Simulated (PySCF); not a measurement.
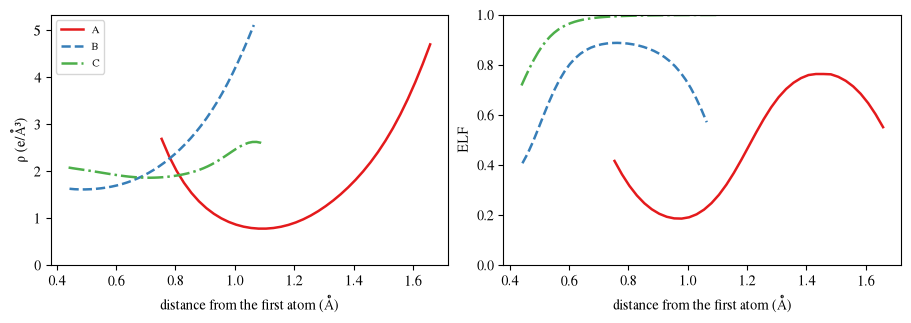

The picture shows: C2H6O2Tl (charge +1). Electron density and ELF along straight lines between neighbouring atoms. The curves leave out the atomic cores.

Core potentials replace the inner electrons of Tl.

Level of theory: RKS PBE0, Tl def2-SVP with ECP60, O def2-SVP, C def2-SVP, H def2-SVP; non-relativistic Hamiltonian with scalar-relativistic core potentials where named; density fitting in PySCF.

```json
{"atom": "Tl", "x (Å)": "0.0000", "y (Å)": "-0.2888", "z (Å)": "-0.0396"}
{"atom": "O", "x (Å)": "1.9890", "y (Å)": "-0.4320", "z (Å)": "0.2086"}
{"atom": "C", "x (Å)": "2.9316", "y (Å)": "0.0721", "z (Å)": "-0.7245"}
{"atom": "H", "x (Å)": "2.8554", "y (Å)": "-0.4029", "z (Å)": "-1.7146"}
{"atom": "H", "x (Å)": "2.9029", "y (Å)": "1.1691", "z (Å)": "-0.8114"}
{"atom": "H", "x (Å)": "3.9022", "y (Å)": "-0.2139", "z (Å)": "-0.2820"}
{"atom": "O", "x (Å)": "-1.9890", "y (Å)": "-0.4320", "z (Å)": "0.2086"}
{"atom": "C", "x (Å)": "-2.9316", "y (Å)": "0.0721", "z (Å)": "-0.7245"}
{"atom": "H", "x (Å)": "-2.8554", "y (Å)": "-0.4029", "z (Å)": "-1.7146"}
{"atom": "H", "x (Å)": "-3.9022", "y (Å)": "-0.2139", "z (Å)": "-0.2820"}
{"atom": "H", "x (Å)": "-2.9029", "y (Å)": "1.1691", "z (Å)": "-0.8114"}
```

**Which curve belongs to which contact (C–H, C–O and Tl–O)? The first atom named is at distance zero.**

Curve A: Tl–O (2.01 Å): the density is about 0.86 e/Å³ at the midpoint; the ELF peaks at about 0.75 in the valence shell of O, 0.6 Å from its nucleus, and drops to about 0.20 between the two atoms. Curve B: C–O (1.42 Å): ρ is about 2 e/Å³ halfway, with its minimum of 1.6 e/Å³ about 0.5 Å from C; the ELF peaks at about 0.90 between the atoms, as expected for a polar covalent bond. Curve C: C–H (1.10 Å): ρ is about 2 e/Å³ halfway; the ELF climbs to about 1 towards the hydrogen, as it does in any bond to H: a covalent bond by its length.

The PySCF run behind this (11 atoms in its input) needed 24 s of wall time on 2 threads of Arm Neoverse V2. The host was shared, so the time is rough.
